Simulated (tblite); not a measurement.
# Run report: C6H12P (charge +1), geometry relaxation (part 1 of 4)

- system: C6H12P, charge +1
- method: GFN2-xTB geometry optimisation, gas phase (tblite 0.8.0)

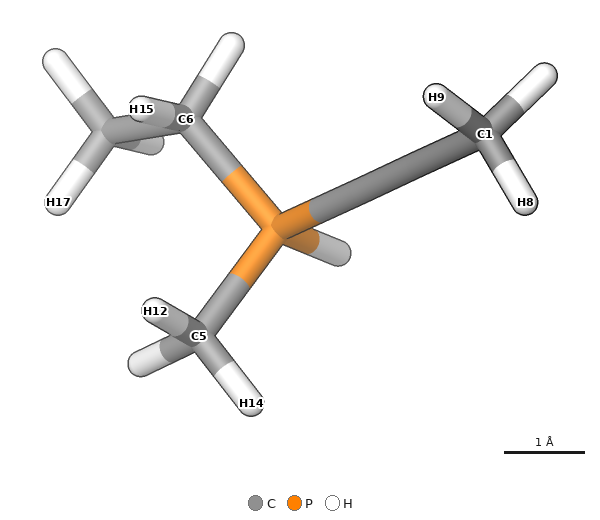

Figure 1. The starting structure (stick view, seen at a tilt; atoms are numbered from 1 in the order of the input). Bond lengths as drawn: C–C 1.19 to 1.51 Å, C–H 1.09 to 1.10 Å, C–P 1.80 to 1.83 Å and H–P 1.40 Å.

Results in brief:

| quantity | value |
| --- | --- |
| outcome | converged |
| total energy | −571.7771 eV |
| hardware | 1 CPU thread, shared host |
| peak memory | 0.18 GiB |

Input:
```
{"job": {"kind": "relax", "xc": "GFN2-xTB", "basis": "xTB"}, "charge": 1, "multiplicity": 1}
C      3.859000     0.498000     0.183900
C      2.439600     0.243700    -0.132800
C      1.299700     0.020700    -0.372200
P     -0.459400    -0.293300    -0.766300
C     -0.751000    -1.896600     0.011900
C     -1.336400     0.870200     0.293100
C     -2.835900     0.817100     0.122100
H      4.483000    -0.343100    -0.101400
H      3.993300     0.670500     1.257500
H      4.203500     1.384500    -0.346200
H     -0.735300    -0.212000    -2.140500
H     -0.516800    -1.875700     1.073700
H     -1.803000    -2.182300    -0.101000
H     -0.127800    -2.661300    -0.475800
H     -1.074700     0.695600     1.345700
H     -0.987500     1.880500     0.057100
H     -3.221600    -0.167100     0.409500
H     -3.113100     0.989200    -0.917800
H     -3.325200     1.570600     0.756800
```

The first line tells a small driver script what to run in tblite; the rest is the geometry in Å.

Run as:
```bash
OMP_NUM_THREADS=1 python <driver script> task.json out
```

Log:
```
step      E/eV     max force
  0    -571.34182    4.213
  1    -571.23408    7.480
  2    -571.57058    1.333
  3    -571.61769    0.887
  4    -571.66311    1.133
  5    -571.70359    0.472
  6    -571.71341    0.202
  7    -571.71908    0.201
  8    -571.72327    0.188
  9    -571.72815    0.195
 10    -571.73329    0.180
 11    -571.73838    0.178
 12    -571.74222    0.142
 13    -571.74499    0.127
 14    -571.74759    0.126
 15    -571.75062    0.156
 16    -571.75357    0.136
 17    -571.75588    0.135
 18    -571.75775    0.091
 19    -571.75965    0.151
 20    -571.76153    0.142
 21    -571.76285    0.074
 22    -571.76357    0.056
 23    -571.76407    0.069
 24    -571.76461    0.080
 25    -571.76516    0.059
 26    -571.76565    0.058
 27    -571.76614    0.060
 28    -571.76678    0.095
 29    -571.76764    0.101
 30    -571.76858    0.089
 31    -571.76937    0.059
 32    -571.76996    0.051
 33    -571.77045    0.054
 34    -571.77091    0.066
 35    -571.77132    0.052
 36    -571.77170    0.047
 37    -571.77212    0.056
 38    -571.77259    0.057
 39    -571.77301    0.059
 40    -571.77334    0.048
 41    -571.77363    0.044
 42    -571.77397    0.052
 43    -571.77434    0.063
 44    -571.77467    0.053
 45    -571.77491    0.034
 46    -571.77510    0.035
 47    -571.77529    0.034
 48    -571.77550    0.042
 49    -571.77569    0.032
 50    -571.77583    0.028
 51    -571.77596    0.031
 52    -571.77608    0.027
 53    -571.77619    0.021
 54    -571.77628    0.020
 55    -571.77636    0.026
 56    -571.77645    0.027
 57    -571.77655    0.022
 58    -571.77664    0.023
 59    -571.77670    0.017
 60    -571.77674    0.019
 61    -571.77678    0.017
 62    -571.77684    0.020
 63    -571.77690    0.020
 64    -571.77695    0.018
 65    -571.77698    0.017
 66    -571.77701    0.018
 67    -571.77705    0.022
 68    -571.77708    0.014
 69    -571.77709    0.008
```

Trajectory as extended XYZ (Å, eV, eV/Å), 42 of the 70 frames kept, from step=0 to step=69:
```
19
Properties=species:S:1:pos:R:3:forces:R:3 step=0 energy=-571.34182
C     3.8590    0.4980    0.1839   -1.0880  -0.0310   0.0460
C     2.4396    0.2437   -0.1328    3.6210   0.6210   0.7230
C     1.2997    0.0207   -0.3722   -3.9360  -0.6380  -1.3610
P    -0.4594   -0.2933   -0.7663    2.5340   0.0440   1.5400
C    -0.7510   -1.8966    0.0119   -0.3030  -0.7180  -0.8340
C    -1.3364    0.8702    0.2931   -0.0960   0.9660   0.0380
C    -2.8359    0.8171    0.1221   -0.7170  -0.2330   0.0850
H     4.4830   -0.3431   -0.1014   -0.1340  -0.1350  -0.1020
H     3.9933    0.6705    1.2575   -0.2040  -0.0530  -0.1930
H     4.2035    1.3845   -0.3462   -0.1290  -0.0130  -0.0580
H    -0.7353   -0.2120   -2.1405    0.0550  -0.0610   0.5260
H    -0.5168   -1.8757    1.0737    0.1290   0.2480  -0.0260
H    -1.8030   -2.1823   -0.1010    0.1360  -0.0400  -0.0260
H    -0.1278   -2.6613   -0.4758   -0.1920   0.1320   0.1620
H    -1.0747    0.6956    1.3457    0.1850  -0.2220  -0.2360
H    -0.9875    1.8805    0.0571    0.0760   0.0820  -0.0460
H    -3.2216   -0.1671    0.4095   -0.0330   0.2220  -0.0020
H    -3.1131    0.9892   -0.9178   -0.0900   0.1130   0.0750
H    -3.3252    1.5706    0.7568    0.1850  -0.2830  -0.3090
19
Properties=species:S:1:pos:R:3:forces:R:3 step=2 energy=-571.57058
C     3.8449    0.4984    0.1857   -0.3230  -0.0740  -0.1420
C     2.4546    0.2451   -0.1310   -0.9080  -0.2220  -0.2240
C     1.2760    0.0186   -0.3888    1.2950   0.2990  -0.1080
P    -0.4127   -0.2928   -0.7353    0.4930   0.0430   0.5870
C    -0.7568   -1.9105   -0.0031    0.0450  -0.0660   0.0290
C    -1.3395    0.8887    0.2939   -0.1000   0.1320   0.0000
C    -2.8490    0.8127    0.1228    0.0270  -0.0400  -0.1470
H     4.4796   -0.3454   -0.1034   -0.2480   0.0330  -0.0300
H     3.9889    0.6695    1.2539   -0.1980  -0.0250  -0.0360
H     4.2006    1.3841   -0.3473   -0.1590  -0.0670  -0.0050
H    -0.7333   -0.2135   -2.1262    0.2400  -0.0650   0.8700
H    -0.5144   -1.8705    1.0710    0.0140   0.0970  -0.3440
H    -1.8013   -2.1835   -0.1021   -0.1460  -0.0650  -0.1300
H    -0.1311   -2.6600   -0.4732    0.0430  -0.2300  -0.0710
H    -1.0706    0.6910    1.3404    0.1120  -0.0780  -0.1510
H    -0.9854    1.8842    0.0557    0.1010   0.3740  -0.0850
H    -3.2228   -0.1634    0.4098   -0.1210  -0.0670   0.0670
H    -3.1155    0.9917   -0.9162   -0.1390   0.0760   0.0120
H    -3.3219    1.5651    0.7506   -0.0270  -0.0570  -0.0950
19
Properties=species:S:1:pos:R:3:forces:R:3 step=3 energy=-571.61769
C     3.8369    0.4970    0.1832   -0.1690  -0.0320  -0.0700
C     2.4483    0.2429   -0.1330    0.8260   0.1190   0.1640
C     1.2887    0.0221   -0.3937   -0.4050  -0.0400  -0.4170
P    -0.3995   -0.2920   -0.7224    0.1830   0.0430   0.3880
C    -0.7565   -1.9129   -0.0041    0.0420  -0.0520  -0.0490
C    -1.3414    0.8927    0.2940    0.0530   0.1350  -0.0450
C    -2.8498    0.8116    0.1204    0.0440  -0.0540  -0.0800
H     4.4750   -0.3451   -0.1041   -0.2640   0.0280  -0.0350
H     3.9851    0.6690    1.2529   -0.2300  -0.0390  -0.0940
H     4.1977    1.3829   -0.3475   -0.1870  -0.0820  -0.0060
H    -0.7291   -0.2147   -2.1102    0.2690  -0.0570   0.8430
H    -0.5139   -1.8684    1.0651    0.0280   0.0450  -0.1910
H    -1.8036   -2.1847   -0.1044   -0.0680  -0.0190  -0.1320
H    -0.1307   -2.6638   -0.4741    0.0240  -0.2050  -0.0590
H    -1.0683    0.6892    1.3374    0.0800  -0.0280  -0.0920
H    -0.9835    1.8908    0.0542    0.0430   0.2570  -0.0480
H    -3.2250   -0.1641    0.4110   -0.0930  -0.0400   0.0410
H    -3.1180    0.9932   -0.9159   -0.1380   0.0630  -0.0390
H    -3.3221    1.5636    0.7484   -0.0380  -0.0410  -0.0780
19
Properties=species:S:1:pos:R:3:forces:R:3 step=5 energy=-571.70359
C     3.8233    0.4953    0.1785    0.3130   0.0740   0.0800
C     2.4594    0.2411   -0.1326    0.3880   0.0800   0.0800
C     1.3081    0.0301   -0.4236   -0.4210  -0.0820  -0.1980
P    -0.3713   -0.2891   -0.6771   -0.3770  -0.0340   0.0010
C    -0.7549   -1.9226   -0.0128    0.0220  -0.0440  -0.0710
C    -1.3394    0.9103    0.2912    0.1410   0.0390  -0.0040
C    -2.8499    0.8063    0.1126    0.0550   0.0270   0.0090
H     4.4517   -0.3448   -0.1082   -0.0350  -0.1340  -0.0720
H     3.9635    0.6656    1.2456   -0.1450  -0.0100   0.0500
H     4.1810    1.3770   -0.3492   -0.0630   0.0840  -0.0880
H    -0.7043   -0.2203   -2.0298    0.1580  -0.0030   0.2600
H    -0.5107   -1.8631    1.0467    0.0260  -0.1380   0.1420
H    -1.8090   -2.1868   -0.1171    0.1110   0.0690  -0.1180
H    -0.1298   -2.6818   -0.4788   -0.0370  -0.0630  -0.0360
H    -1.0597    0.6858    1.3272   -0.0120   0.1550   0.0680
H    -0.9788    1.9158    0.0492   -0.0680  -0.0240   0.0240
H    -3.2335   -0.1666    0.4146    0.0440   0.0380  -0.0470
H    -3.1312    0.9993   -0.9182   -0.0620  -0.0250  -0.0520
H    -3.3244    1.5578    0.7391   -0.0380  -0.0110  -0.0290
19
Properties=species:S:1:pos:R:3:forces:R:3 step=7 energy=-571.71908
C     3.8312    0.4972    0.1795   -0.0030  -0.0070  -0.0310
C     2.4634    0.2413   -0.1328   -0.1570  -0.0110  -0.0620
C     1.3088    0.0311   -0.4357    0.0950   0.0070   0.0220
P    -0.3771   -0.2901   -0.6644    0.0250  -0.0260   0.0730
C    -0.7530   -1.9269   -0.0155    0.0420  -0.0480   0.0810
C    -1.3352    0.9157    0.2915   -0.0420   0.0160   0.0720
C    -2.8475    0.8067    0.1105    0.0060   0.0430  -0.0130
H     4.4456   -0.3509   -0.1124    0.0360  -0.0790  -0.0370
H     3.9526    0.6646    1.2475   -0.0490   0.0050   0.0690
H     4.1752    1.3802   -0.3537    0.0150   0.0750  -0.0540
H    -0.6925   -0.2216   -2.0024    0.0240   0.0160  -0.0870
H    -0.5092   -1.8688    1.0473   -0.0100  -0.1760   0.0680
H    -1.8061   -2.1846   -0.1256    0.0450   0.0320  -0.0910
H    -0.1310   -2.6889   -0.4819   -0.0240  -0.0170  -0.0420
H    -1.0582    0.6927    1.3282   -0.0220   0.1740   0.0980
H    -0.9803    1.9214    0.0488   -0.0300  -0.0070   0.0010
H    -3.2331   -0.1655    0.4133    0.0740   0.0340  -0.0490
H    -3.1367    0.9994   -0.9204    0.0010  -0.0380  -0.0040
H    -3.3266    1.5561    0.7357   -0.0260   0.0060  -0.0140
19
Properties=species:S:1:pos:R:3:forces:R:3 step=8 energy=-571.72327
C     3.8343    0.4978    0.1793   -0.1070  -0.0270  -0.0580
C     2.4631    0.2417   -0.1338   -0.1660  -0.0160  -0.0700
C     1.3082    0.0308   -0.4386    0.1730   0.0240   0.0670
P    -0.3799   -0.2911   -0.6601    0.1450  -0.0060   0.0630
C    -0.7514   -1.9291   -0.0141    0.0380  -0.0420   0.0930
C    -1.3347    0.9173    0.2934   -0.0730   0.0170   0.0750
C    -2.8465    0.8082    0.1097   -0.0170   0.0310  -0.0140
H     4.4453   -0.3550   -0.1146    0.0120   0.0040  -0.0040
H     3.9485    0.6646    1.2501   -0.0220  -0.0030  -0.0080
H     4.1742    1.3833   -0.3566    0.0180   0.0040  -0.0040
H    -0.6888   -0.2214   -1.9983   -0.0060   0.0130  -0.1080
H    -0.5091   -1.8753    1.0500   -0.0190  -0.1750   0.0400
H    -1.8038   -2.1829   -0.1303    0.0080   0.0110  -0.0700
H    -0.1321   -2.6911   -0.4839   -0.0080  -0.0110  -0.0400
H    -1.0586    0.6994    1.3314   -0.0260   0.1590   0.0960
H    -0.9818    1.9221    0.0489   -0.0070   0.0170  -0.0150
H    -3.2308   -0.1642    0.4115    0.0620   0.0100  -0.0330
H    -3.1380    0.9983   -0.9212    0.0240  -0.0260   0.0000
H    -3.3280    1.5559    0.7345   -0.0270   0.0170  -0.0100
19
Properties=species:S:1:pos:R:3:forces:R:3 step=10 energy=-571.73329
C     3.8359    0.4980    0.1756   -0.1410  -0.0230  -0.0490
C     2.4623    0.2434   -0.1384    0.0570   0.0110  -0.0180
C     1.3096    0.0302   -0.4437    0.0510   0.0100   0.0810
P    -0.3791   -0.2936   -0.6465    0.1420   0.0340   0.0020
C    -0.7453   -1.9372   -0.0068    0.0000  -0.0020   0.0040
C    -1.3362    0.9228    0.3020   -0.0140   0.0240   0.0200
C    -2.8452    0.8130    0.1075   -0.0330  -0.0160   0.0090
H     4.4436   -0.3629   -0.1197   -0.0460   0.1630   0.0540
H     3.9364    0.6637    1.2530    0.0260  -0.0220  -0.1770
H     4.1720    1.3891   -0.3626    0.0140  -0.1380   0.0920
H    -0.6791   -0.2205   -1.9910   -0.0340  -0.0070  -0.0070
H    -0.5099   -1.9030    1.0598   -0.0350  -0.1520  -0.0030
H    -1.7975   -2.1782   -0.1461   -0.0330  -0.0220   0.0020
H    -0.1350   -2.6974   -0.4911    0.0300   0.0070  -0.0160
H    -1.0616    0.7265    1.3453   -0.0510   0.1020   0.0540
H    -0.9858    1.9253    0.0478    0.0280   0.0420  -0.0450
H    -3.2218   -0.1611    0.4053    0.0040  -0.0580   0.0190
H    -3.1396    0.9943   -0.9239    0.0710   0.0160  -0.0140
H    -3.3334    1.5567    0.7308   -0.0350   0.0320  -0.0080
19
Properties=species:S:1:pos:R:3:forces:R:3 step=12 energy=-571.74222
C     3.8309    0.4972    0.1695    0.0260   0.0160   0.0040
C     2.4642    0.2456   -0.1445    0.1210   0.0130   0.0090
C     1.3134    0.0303   -0.4440   -0.1330  -0.0150   0.0470
P    -0.3716   -0.2940   -0.6319   -0.0820   0.0210   0.0030
C    -0.7397   -1.9455   -0.0006   -0.0340   0.0200  -0.0830
C    -1.3375    0.9306    0.3114    0.0520   0.0340  -0.0350
C    -2.8456    0.8165    0.1061    0.0100  -0.0430   0.0270
H     4.4393   -0.3610   -0.1217    0.0050   0.0900   0.0260
H     3.9259    0.6615    1.2452    0.0530  -0.0060  -0.0870
H     4.1709    1.3868   -0.3634    0.0430  -0.0640   0.0430
H    -0.6713   -0.2202   -1.9821   -0.0360  -0.0200   0.1100
H    -0.5131   -1.9409    1.0690   -0.0450  -0.0930  -0.0580
H    -1.7927   -2.1748   -0.1616   -0.0150  -0.0270   0.0540
H    -0.1359   -2.7031   -0.4992    0.0420   0.0380   0.0050
H    -1.0682    0.7602    1.3621   -0.0600   0.0400  -0.0230
H    -0.9882    1.9310    0.0437    0.0280   0.0190  -0.0540
H    -3.2129   -0.1618    0.4006   -0.0380  -0.0550   0.0460
H    -3.1365    0.9915   -0.9276    0.0900   0.0330  -0.0070
H    -3.3412    1.5592    0.7262   -0.0250  -0.0010  -0.0250
19
Properties=species:S:1:pos:R:3:forces:R:3 step=13 energy=-571.74499
C     3.8291    0.4972    0.1676    0.0680   0.0220   0.0110
C     2.4654    0.2461   -0.1466    0.0330  -0.0010  -0.0050
C     1.3137    0.0304   -0.4419   -0.1140  -0.0110   0.0460
P    -0.3703   -0.2934   -0.6277   -0.1230   0.0040   0.0310
C    -0.7390   -1.9473   -0.0006   -0.0360   0.0090  -0.0730
C    -1.3371    0.9336    0.3134    0.0310   0.0330  -0.0310
C    -2.8457    0.8163    0.1064    0.0240  -0.0340   0.0180
H     4.4383   -0.3575   -0.1213    0.0530   0.0020  -0.0070
H     3.9246    0.6607    1.2403    0.0520   0.0100   0.0170
H     4.1719    1.3840   -0.3621    0.0600   0.0210  -0.0120
H    -0.6705   -0.2206   -1.9778   -0.0390  -0.0170   0.1090
H    -0.5154   -1.9542    1.0698   -0.0420  -0.0610  -0.0700
H    -1.7920   -2.1747   -0.1644   -0.0140  -0.0290   0.0490
H    -0.1349   -2.7036   -0.5014    0.0370   0.0450  -0.0040
H    -1.0717    0.7709    1.3664   -0.0450   0.0240  -0.0380
H    -0.9879    1.9332    0.0411    0.0200   0.0090  -0.0520
H    -3.2113   -0.1636    0.4006   -0.0310  -0.0220   0.0380
H    -3.1329    0.9917   -0.9287    0.0820   0.0210   0.0060
H    -3.3440    1.5600    0.7243   -0.0130  -0.0240  -0.0330
19
Properties=species:S:1:pos:R:3:forces:R:3 step=15 energy=-571.75062
C     3.8289    0.4981    0.1640    0.0580   0.0090  -0.0030
C     2.4664    0.2464   -0.1515   -0.1250  -0.0210  -0.0210
C     1.3101    0.0306   -0.4335    0.0410   0.0160   0.0690
P    -0.3739   -0.2923   -0.6172   -0.0440  -0.0240   0.0820
C    -0.7401   -1.9505   -0.0041   -0.0370  -0.0390   0.0080
C    -1.3358    0.9411    0.3156   -0.0520   0.0210   0.0150
C    -2.8445    0.8143    0.1077    0.0160   0.0100  -0.0180
H     4.4406   -0.3517   -0.1214    0.0960  -0.1100  -0.0500
H     3.9261    0.6601    1.2334    0.0350   0.0290   0.1370
H     4.1782    1.3811   -0.3611    0.0590   0.1210  -0.0790
H    -0.6723   -0.2224   -1.9639   -0.0610  -0.0020   0.0360
H    -0.5223   -1.9828    1.0666   -0.0200   0.0120  -0.0470
H    -1.7925   -2.1770   -0.1667   -0.0380  -0.0480   0.0010
H    -0.1307   -2.7013   -0.5064    0.0170   0.0460  -0.0520
H    -1.0808    0.7923    1.3721    0.0110   0.0060  -0.0230
H    -0.9861    1.9381    0.0324   -0.0030  -0.0050  -0.0440
H    -3.2101   -0.1677    0.4027    0.0070   0.0510   0.0050
H    -3.1209    0.9928   -0.9301    0.0360  -0.0220   0.0110
H    -3.3501    1.5597    0.7187    0.0020  -0.0470  -0.0250
19
Properties=species:S:1:pos:R:3:forces:R:3 step=17 energy=-571.75588
C     3.8327    0.4998    0.1598    0.0260  -0.0030  -0.0100
C     2.4661    0.2469   -0.1569   -0.0260   0.0030   0.0270
C     1.3051    0.0309   -0.4214    0.1080   0.0190   0.0790
P    -0.3802   -0.2926   -0.5996    0.0640  -0.0240   0.0510
C    -0.7433   -1.9575   -0.0071   -0.0370  -0.0520   0.0470
C    -1.3372    0.9512    0.3198   -0.0470  -0.0040   0.0380
C    -2.8423    0.8132    0.1077   -0.0130   0.0380  -0.0330
H     4.4478   -0.3518   -0.1247    0.0210  -0.0340  -0.0270
H     3.9284    0.6610    1.2329    0.0170   0.0150   0.0230
H     4.1877    1.3848   -0.3648   -0.0020   0.0310  -0.0300
H    -0.6773   -0.2244   -1.9446   -0.0730   0.0100  -0.0070
H    -0.5310   -2.0153    1.0619    0.0060   0.0560   0.0190
H    -1.7951   -2.1825   -0.1711   -0.0520  -0.0720  -0.0420
H    -0.1254   -2.6965   -0.5164   -0.0130   0.0380  -0.0840
H    -1.0898    0.8186    1.3784    0.0540   0.0000   0.0200
H    -0.9849    1.9433    0.0199   -0.0250  -0.0200  -0.0260
H    -3.2074   -0.1688    0.4048    0.0290   0.0560  -0.0190
H    -3.1063    0.9921   -0.9319   -0.0230  -0.0500  -0.0330
H    -3.3573    1.5567    0.7108   -0.0130  -0.0080   0.0060
19
Properties=species:S:1:pos:R:3:forces:R:3 step=19 energy=-571.75965
C     3.8383    0.5011    0.1563    0.0160   0.0020   0.0020
C     2.4685    0.2482   -0.1577    0.1310   0.0270   0.0700
C     1.3053    0.0317   -0.4083   -0.0040  -0.0170   0.0520
P    -0.3815   -0.2946   -0.5834    0.0370   0.0010  -0.0200
C    -0.7482   -1.9663   -0.0066   -0.0200   0.0060  -0.0040
C    -1.3402    0.9584    0.3253    0.0400  -0.0280   0.0020
C    -2.8416    0.8153    0.1055   -0.0160   0.0200  -0.0100
H     4.4539   -0.3543   -0.1293   -0.0430   0.0660   0.0070
H     3.9308    0.6626    1.2335    0.0290  -0.0020  -0.0990
H     4.1938    1.3893   -0.3697   -0.0380  -0.0710   0.0290
H    -0.6853   -0.2250   -1.9295   -0.0400   0.0120   0.0380
H    -0.5367   -2.0355    1.0608    0.0070   0.0350   0.0440
H    -1.7999   -2.1915   -0.1779   -0.0070  -0.0620  -0.0350
H    -0.1231   -2.6906   -0.5297   -0.0410   0.0240  -0.0480
H    -1.0924    0.8384    1.3849    0.0400   0.0080   0.0300
H    -0.9863    1.9454    0.0094   -0.0260  -0.0250  -0.0010
H    -3.2032   -0.1657    0.4046    0.0080  -0.0030  -0.0140
H    -3.0979    0.9879   -0.9361   -0.0440  -0.0350  -0.0530
H    -3.3639    1.5544    0.7054   -0.0300   0.0430   0.0080
19
Properties=species:S:1:pos:R:3:forces:R:3 step=20 energy=-571.76153
C     3.8419    0.5017    0.1547    0.0110   0.0050   0.0070
C     2.4715    0.2493   -0.1562    0.1240   0.0200   0.0660
C     1.3069    0.0319   -0.3993   -0.0530  -0.0360   0.0340
P    -0.3809   -0.2957   -0.5758    0.0020   0.0120  -0.0360
C    -0.7517   -1.9705   -0.0063   -0.0010   0.0390  -0.0270
C    -1.3412    0.9609    0.3281    0.0640  -0.0310  -0.0150
C    -2.8417    0.8170    0.1039   -0.0080   0.0010   0.0040
H     4.4564   -0.3543   -0.1315   -0.0440   0.0730   0.0100
H     3.9335    0.6636    1.2319    0.0420  -0.0020  -0.0990
H     4.1962    1.3903   -0.3717   -0.0350  -0.0750   0.0300
H    -0.6915   -0.2250   -1.9217   -0.0100   0.0150   0.0560
H    -0.5394   -2.0429    1.0609    0.0010   0.0130   0.0280
H    -1.8032   -2.1984   -0.1818    0.0280  -0.0410  -0.0230
H    -0.1230   -2.6863   -0.5380   -0.0520   0.0120  -0.0150
H    -1.0921    0.8473    1.3884    0.0220   0.0130   0.0190
H    -0.9878    1.9455    0.0040   -0.0180  -0.0200   0.0130
H    -3.2011   -0.1637    0.4042   -0.0070  -0.0290  -0.0100
H    -3.0950    0.9846   -0.9396   -0.0420  -0.0220  -0.0350
H    -3.3677    1.5541    0.7031   -0.0250   0.0540  -0.0090
```

Time and hardware: the GFN2-xTB geometry optimisation behind this (19 atoms in its input) took 0.34 s of wall time on one thread of Intel Xeon 6975P-C. The machine was shared with other jobs.
